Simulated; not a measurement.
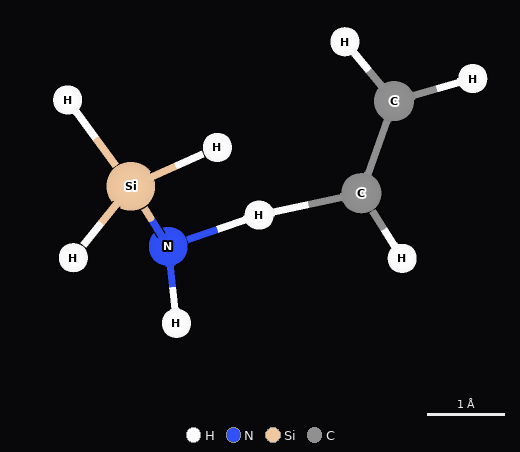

C2H8NSi (multiplicity 2), before the constrained relaxation. The picture is a ball-and-stick view, seen at a tilt.

The reaction that was planned forms H1–C4 and breaks H1–N2 (atoms numbered from 1 in input order).

Level of theory: UKS PBE0-D4/def2-SVP.

Input file:
```yaml
crystal:
  periodic: [false, false, false]
  atoms:
    - {symbol: H, position_ang: [-0.819000, -0.340600, -0.110100]}
    - {symbol: N, position_ang: [-0.435700, -0.988500, 0.999900]}
    - {symbol: Si, position_ang: [1.099000, -0.508400, 1.591300]}
    - {symbol: C, position_ang: [-1.011900, 0.178400, -1.386400]}
    - {symbol: C, position_ang: [-0.582700, 1.383700, -1.628000]}
    - {symbol: H, position_ang: [-0.553100, -1.959900, 0.740800]}
    - {symbol: H, position_ang: [1.973400, 0.040500, 0.543700]}
    - {symbol: H, position_ang: [0.827200, 0.534600, 2.581300]}
    - {symbol: H, position_ang: [1.786900, -1.660100, 2.187100]}
    - {symbol: H, position_ang: [-1.498600, -0.518300, -2.040100]}
    - {symbol: H, position_ang: [-0.687000, 1.850700, -2.600000]}
    - {symbol: H, position_ang: [-0.098600, 1.987800, -0.879700]}
basis:
  gaussian: {orbitals: def2-SVP}
magnetization: {spin_polarized: true, initial_magnetization: 1}
hamiltonian: {xc: pbe0, dispersion: d4}
relax: {f_tol: 0.04, max_steps: 150, escape_saddle: false, constraints: [{distance: [0, 3]}, {distance: [0, 1]}]}
```

Run as
```bash
dft run in.yaml --threads 8 --pin off --events-out ev --progress --plain --max-ram 19148MiB
```

### What does the optimiser find from here?

H8 moves most after the best rigid fit: 0.74 Å. Largest moves by element: H 0.74 Å, N 0.26 Å, C 0.21 Å, Si 0.15 Å. Near-neighbour distances that change, for instance: N2–Si3 1.713 → 1.760 Å, Si3–H7 1.471 → 1.500 Å, Si3–H8 1.463 → 1.492 Å, C4–H10 1.072 → 1.095 Å. Bond angles that change, for instance: N2–H1–C4 168.3° → 159.6°, H1–N2–Si3 114.0° → 108.4°, Si3–N2–H6 117.5° → 112.7°. Among other motions, groups turn about N2–Si3 by about 40°. The energy falls by 0.182 eV in 10 geometry steps. The largest force component left free by the constraints goes from 0.89 to 0.013 eV/Å. Cost: 14 s on 8 threads of Arm Neoverse V2 (shared host).

The structure at the end:

```xyz
12

H    -0.9677   -0.4832   -0.0610
N    -0.4308   -1.2310    0.9145
Si    1.0515   -0.4540    1.4585
C    -1.0873    0.1862   -1.2747
C    -0.5148    1.3672   -1.4256
H    -0.2573   -2.1063    0.4089
H     2.1357   -0.3152    0.4320
H     0.6992    0.9072    1.9565
H     1.5947   -1.2719    2.5885
H    -1.6827   -0.3716   -2.0049
H    -0.6203    1.9359   -2.3589
H     0.0798    1.8367   -0.6341
```

The end point in the same view:

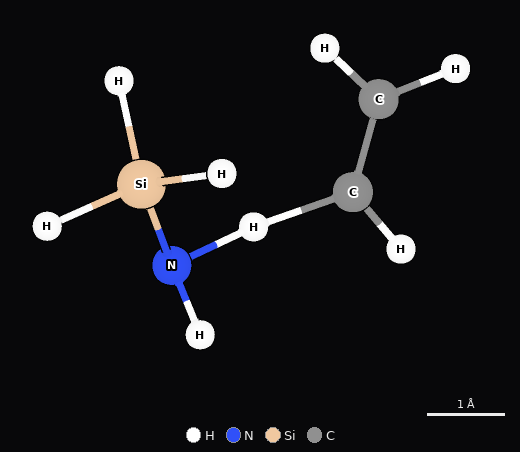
